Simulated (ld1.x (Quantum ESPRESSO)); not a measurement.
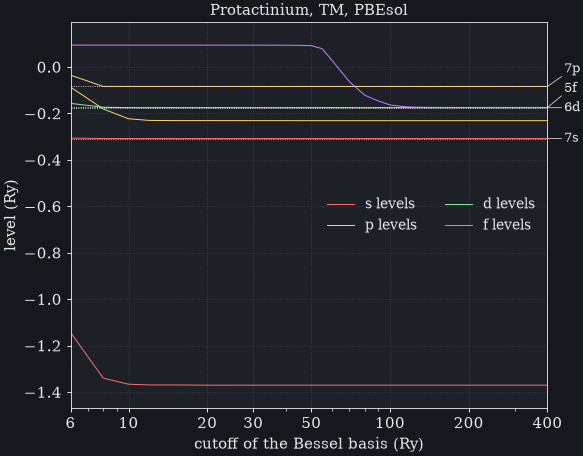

The pseudo-atom Hamiltonian at the reference potential is diagonalised in spherical Bessel functions (20 bohr box) up to the cutoff. Curves: the lowest levels of each channel that holds a bound state. Dotted lines: the all-electron valence levels.

Input of ld1.x (Quantum ESPRESSO) 7.5:

```
 &input
   title='Pa', zed=91., rel=1, dft='PBESOL', iswitch=3,
   config='[Rn] 5f2 6d1 7s2 7p0',
   nld=4, rlderiv=4.30, eminld=-2.0, emaxld=5.0, deld=0.02
 /
 &inputp
   pseudotype=2, tm=.true., lloc=-2, rcloc=2.40,
   nlcc=.true., new_core_ps=.true., rcore=0.90,
   file_pseudopw='Pa.UPF', file_wfcaegen='ae.wfc', file_wfcncgen='nc.wfc', file_beta='beta', file_chi='chi'
 /
4
7S  1  0   2.00   0.00  3.82  3.82  0.0
7P  2  1   0.00   0.00  3.75  3.75  0.0
6D  3  2   1.00   0.00  3.95  3.95  0.0
5F  4  3   2.00   0.00  1.20  1.20  0.0
 &test
   configts(1)='5f2 6d1 7s2 7p0'
 /
```

Command:
```bash
ld1.x < Pa.in > Pa.out
```

Functional and relativity: PBEsol, scalar-relativistic.

Does every curve settle on an all-electron level?

Ghost states below the valence levels: s at -18.6 eV, p at -3.1 eV. A ghost is a curve that settles on no dotted line: a bound state with no counterpart among the valence levels. In Ry: s -1.37, p -0.23.

Read the all-electron valence levels.

7s: -0.31 Ry; 7p: -0.08 Ry; 6d: -0.18 Ry; 5f: -0.17 Ry.

Does the ghost need a high cutoff to show?

The lowest s curve lies clearly below the lowest valence level of its channel already at the lowest cutoff, 6 Ry, and ends at -1.37 Ry.

Time and hardware: the run behind this took 2.8 s on one thread (processor not recorded).
